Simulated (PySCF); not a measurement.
**One shape, several levels: C2H10AsB (SMILES [BH3-][AsH2+]CC)**

Wanted: a comparison of 6 runs (HF/3-21G, B3LYP/3-21G, CAM-B3LYP/3-21G, B3LYP/6-31G*, PBE0/def2-SVP) of C2H10AsB. Input form: a Python script.

Program for the calculation: PySCF 2.14.0.

## 1. The structure to begin with

The species is C2H10AsB (14 atoms), meant as a singlet with charge 0. SMILES: `[BH3-][AsH2+]CC`. The shape comes from GFN2-xTB, which is rough for such elements, and wasn't checked as a minimum. This is one conformer, not always the lowest.

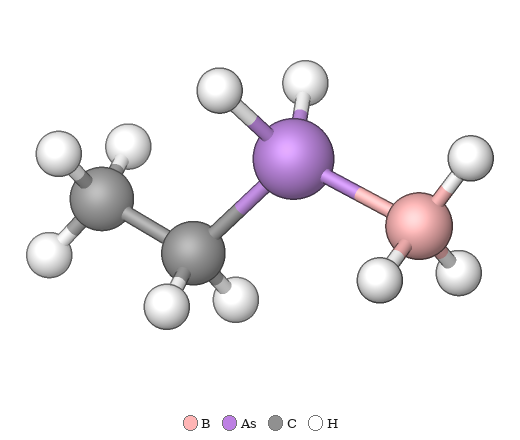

Viewed from a chosen angle; boron pink, arsenic purple, carbon grey, hydrogen white.

## 2. Energy and gradient at HF/3-21G (run 1)

File job.py:

```python
import pyscf.grad
from pyscf import gto, scf

system = gto.Mole()
system.atom = '''
B     -2.387159     4.020241    -1.293007
As    -1.203567     0.967105     0.800450
C      1.359979    -1.220083    -0.750599
C      2.170861    -3.435598     0.895201
H     -3.199571     3.052871    -3.161058
H     -3.918498     5.115451    -0.075684
H     -0.472432     5.162108    -1.631646
H     -2.996255    -1.020452     1.689680
H     -0.044711     1.255893     3.358138
H      0.584077    -1.891276    -2.551092
H      2.985465    -0.023281    -1.218911
H      0.558433    -4.638881     1.336188
H      3.587286    -4.579411    -0.065914
H      2.976130    -2.764669     2.668274
'''
system.verbose = 4
system.max_memory = 1860
system.unit = 'bohr'
system.basis = '3-21g'
system.build()

mf = scf.RHF(system)
mf.conv_tol = 1e-10
mf.kernel()
if not mf.converged:
    mf = mf.newton().run(mf.mo_coeff, mf.mo_occ)

energy = mf.e_tot
print('Final energy', energy)
grad = mf.Gradients().kernel()
mf.analyze()
```

On the command line:

```bash
$ OMP_NUM_THREADS=1 python job.py
```

What it wrote:

```text
PySCF version 2.14.0

[... 86 lines left out ...]
Two-electron Coulomb Energy =         1285.454213371441938
[... 15 lines left out ...]
MO #13  energy= -2.07567378079446  occ= 2
[... 13 lines left out ...]
MO #27  energy= -0.486740258479535 occ= 2
[... 13 lines left out ...]
MO #41  energy= 0.359163529368532  occ= 0
[... 13 lines left out ...]
MO #55  energy= 1.11680887142831   occ= 0
[... 13 lines left out ...]
MO #69  energy= 2.26705583213107   occ= 0
[... 86 lines left out ...]
Dipole moment(X, Y, Z, Debye):  1.99833, -3.97881,  1.92077
```

Wall time 10 s (1 thread of Intel Xeon at 2.50GHz (Skylake/Cascade Lake), shared host); peak memory 0.14 GiB.

## 3. Energy and forces at B3LYP/3-21G (run 2)

File calc.py:

```python
# [BH3-][AsH2+]CC
import pyscf.grad
from pyscf import gto, dft

mol = gto.M(
    atom='''
B     -1.263230     2.127420    -0.684230
As    -0.636900     0.511770     0.423580
C      0.719670    -0.645640    -0.397200
C      1.148770    -1.818040     0.473720
H     -1.693140     1.615510    -1.672760
H     -2.073580     2.706980    -0.040050
H     -0.250000     2.731670    -0.863430
H     -1.585550    -0.540000     0.894140
H     -0.023660     0.664590     1.777050
H      0.309080    -1.000820    -1.349980
H      1.579840    -0.012320    -0.645020
H      0.295510    -2.454790     0.707080
H      1.898310    -2.423320    -0.034880
H      1.574900    -1.463000     1.411990
''',
    basis='3-21g',
    verbose=3,
    max_memory=1860,
)

mf = dft.RKS(mol)
mf.xc = 'b3lyp'
mf.conv_tol = 1e-10
mf.grids.level = 5
mf.kernel()
if not mf.converged:
    mf = mf.newton().run(mf.mo_coeff, mf.mo_occ)

e_final = mf.e_tot
print(f'total energy: {e_final:.8f} hartree')
grad = mf.Gradients().kernel()
mf.analyze()
```

On the command line:

```bash
$ OMP_NUM_THREADS=1 python calc.py
```

What it wrote:

```text
converged SCF energy = -2331.6346288161
[... 18 lines left out ...]
MO #9   energy= -6.63484875327845  occ= 2
[... 11 lines left out ...]
MO #21  energy= -0.496312294276458 occ= 2
[... 11 lines left out ...]
MO #33  energy= 0.0652415321707702 occ= 0
[... 11 lines left out ...]
MO #45  energy= 0.404461592674705  occ= 0
[... 11 lines left out ...]
MO #57  energy= 0.989177108513861  occ= 0
[... 11 lines left out ...]
MO #69  energy= 1.99837418325363   occ= 0
[... 15 lines left out ...]
Dipole moment(X, Y, Z, Debye):  1.98029, -3.89740,  1.83847
```

It took 60 s on 1 thread of Intel Xeon at 2.50GHz (Skylake/Cascade Lake), shared host; peak memory 0.69 GiB.

Runs 3 to 5 aren't shown in full; the table further down has their settings and results.

## 4. Energy and gradient at PBE0/def2-SVP (run 6)

File run.py:

```python
from pyscf import gto, dft

mol = gto.M(
    atom='''
B     -2.387159     4.020241    -1.293007
As    -1.203567     0.967105     0.800450
C      1.359979    -1.220083    -0.750599
C      2.170861    -3.435598     0.895201
H     -3.199571     3.052871    -3.161058
H     -3.918498     5.115451    -0.075684
H     -0.472432     5.162108    -1.631646
H     -2.996255    -1.020452     1.689680
H     -0.044711     1.255893     3.358138
H      0.584077    -1.891276    -2.551092
H      2.985465    -0.023281    -1.218911
H      0.558433    -4.638881     1.336188
H      3.587286    -4.579411    -0.065914
H      2.976130    -2.764669     2.668274
''',
    max_memory=1860,
    spin=0,
    basis='def2-svp',
    unit='bohr',
    verbose=4,
)

mf = dft.RKS(mol)
mf.xc = 'pbe0'
mf.grids.level = 5
mf.conv_tol = 1e-10
mf.kernel()
if not mf.converged:
    mf = mf.newton().run(mf.mo_coeff, mf.mo_occ)

e_tot = mf.e_tot
print(f'total energy: {e_tot:.8f} hartree')
grad = mf.nuc_grad_method().kernel()
mf.analyze()
```

On the command line:

```bash
$ OMP_NUM_THREADS=1 python run.py
```

What it wrote:

```text
PySCF version 2.14.0

[... 112 lines left out ...]
MO #9   energy= -6.72243170903909  occ= 2
[... 22 lines left out ...]
MO #32  energy= 0.0312903074092565 occ= 0
[... 22 lines left out ...]
MO #55  energy= 0.52478650646427   occ= 0
[... 22 lines left out ...]
MO #78  energy= 1.20881852005216   occ= 0
[... 22 lines left out ...]
MO #101 energy= 2.0135993050214    occ= 0
[... 22 lines left out ...]
MO #124 energy= 3.0991746033018    occ= 0
[... 141 lines left out ...]
Dipole moment(X, Y, Z, Debye):  1.99828, -3.89934,  1.80875
```

Wall time 2.5 min (1 thread of Intel Xeon at 2.50GHz (Skylake/Cascade Lake), shared host); peak memory 1.3 GiB.

## 5. The series

| run | level | integration grid | Cartesian functions | energy (Eh) | dipole moment (D) | HOMO energy (eV) | LUMO energy (eV) | wall time |
| --- | --- | --- | --- | --- | --- | --- | --- | --- |
| 1 | HF/3-21G | – | no | -2329.035844 | 4.85 | -11.10 | 4.25 | 10 s |
| 2 | B3LYP/3-21G | 5 | no | -2331.634629 | 4.74 | -7.97 | 0.70 | 60 s |
| 3 | CAM-B3LYP/3-21G | 5 | no | -2331.620180 | 4.84 | -9.54 | 2.00 | 74 s |
| 4 | B3LYP/6-31G* (spherical functions) | 5 | no | -2342.678950 | 4.62 | -7.93 | 0.52 | 1.9 min |
| 5 | B3LYP/6-31G* (Cartesian functions) | 5 | yes | -2342.686984 | 4.61 | -7.93 | 0.51 | 1.9 min |
| 6 | PBE0/def2-SVP | 5 | no | -2342.158737 | 4.74 | -8.28 | 0.45 | 2.5 min |

## 6. Summary of results

| quantity | value |
| --- | --- |
| run 6: total energy | -2342.15874 Eh |
| run 6: dipole moment | 4.74 D |
| run 6: HOMO energy | -8.28 eV |
| run 6: LUMO energy | 0.45 eV |
| run 6: HOMO–LUMO gap | 8.73 eV |
| run 6: largest force on an atom | 0.765 eV/Å |

**Reading.** The dipole moment (its size) runs from 4.61 D (B3LYP/6-31G*) to 4.85 D (HF/3-21G). The two ends differ in method and basis. The HOMO–LUMO gap runs from 8.44 eV (B3LYP/6-31G*) to 15.35 eV (HF/3-21G). Totals of different functionals can't be ranked against each other. All runs together took 8.8 min, the longest 2.5 min.
